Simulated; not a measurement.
| atom | x (Å) | y (Å) | z (Å) |
| --- | --- | --- | --- |
| C | -1.4796 | 0.7735 | -0.2089 |
| C | -0.2824 | -0.0936 | -0.6003 |
| B | 0.0926 | -1.2535 | 0.4094 |
| Si | 1.8240 | -0.2326 | 0.5241 |
| O | 0.9634 | 0.7195 | -0.6067 |
| H | -1.3944 | 1.1333 | 0.8270 |
| H | -2.4183 | 0.2078 | -0.3073 |
| H | -1.5266 | 1.6541 | -0.8658 |
| H | -0.4488 | -0.4821 | -1.6275 |
| H | -0.5553 | -2.1976 | 0.7559 |
| H | 2.2053 | 0.5286 | 1.7659 |
| H | 3.0969 | -0.8126 | -0.0316 |

Method: RKS PBE-D4/def2-mTZVP.

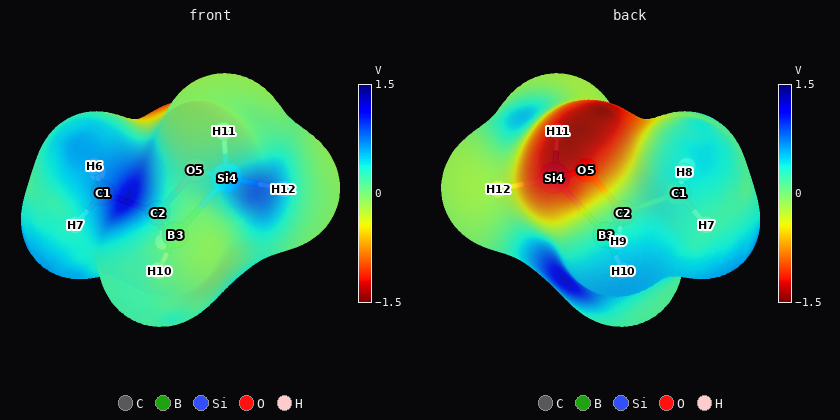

C2H7BOSi. The molecular electrostatic potential painted on the density surface at 0.001 e/bohr³, seen from the front and from behind; the colour scale runs from red (negative) to blue (positive).

> Where is the surface potential most negative and most positive?

The most negative region (about −1.4 V) lies over O5, the most positive (about +1.2 V) over B3. O5 is a likely acceptor of a hydrogen bond.

Cost: the PBE-D4/def2-mTZVP relaxation behind this (12 atoms in its input) needed 33 s of wall time on 2 threads of Arm Neoverse N1, with a peak memory of 0.17 GiB. The host was shared, so the time is rough. The program was a development build.
